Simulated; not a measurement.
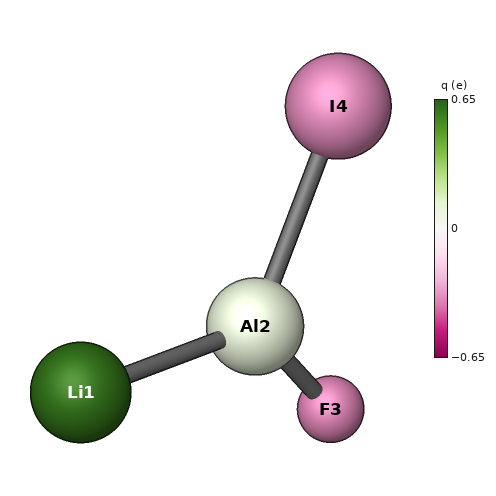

Atoms are coloured by their Mulliken charges. The geometry was computed by an optimisation with PBE0-D4/def2-TZVP. No frequency run is at hand to confirm it as a minimum. Properties computed with RKS PBE0-D4/def2-TZVP, core potentials on I.

> Which atom carries the highest charge (most positive or least negative)?

Li1 (0.60 e).

> And the lowest?

F3 (−0.35 e).

List the Mulliken charges.

```json
{"atom": "Li1", "value (e)": "0.60"}
{"atom": "Al2", "value (e)": "0.09"}
{"atom": "F3", "value (e)": "−0.35"}
{"atom": "I4", "value (e)": "−0.34"}
```

Mulliken values depend strongly on the basis set and can even reverse the polarity of a bond.

Time and hardware: the PBE0-D4/def2-TZVP relaxation behind this (4 atoms in its input) needed 26 s (wall time) on 2 threads of Arm Neoverse V1. The host was shared, and the program was a development build.
